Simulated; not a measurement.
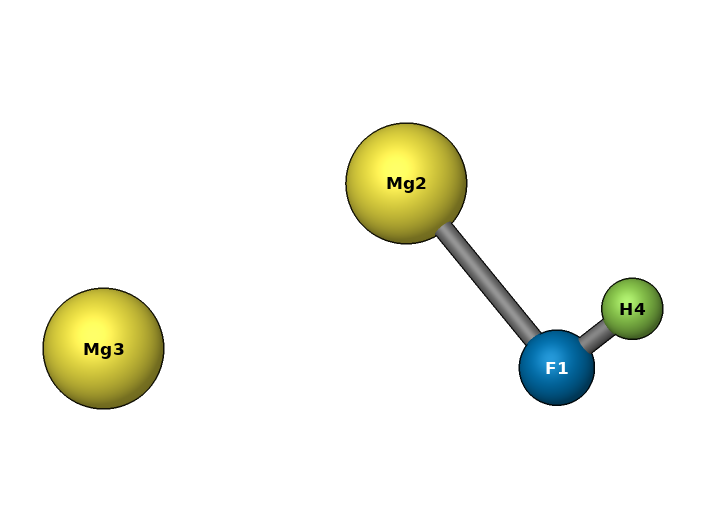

The questions are on Mulliken charges. Computed geometry: PBE-D4/def2-SVP optimisation. No frequency run is at hand to confirm it as a minimum. Method: RKS PBE-D4/def2-SVP.

List the Mulliken charges.

| atom | value (e) |
| --- | --- |
| F1 | −0.12 |
| Mg2 | −0.12 |
| Mg3 | 0.01 |
| H4 | 0.23 |

Mulliken values depend strongly on the basis set and can even reverse the polarity of a bond.

Cost: the run behind this (4 atoms in its input) took 20 s (wall time) on 2 threads of Arm Neoverse V1. The host was shared, so the time is rough. The program was a development build.
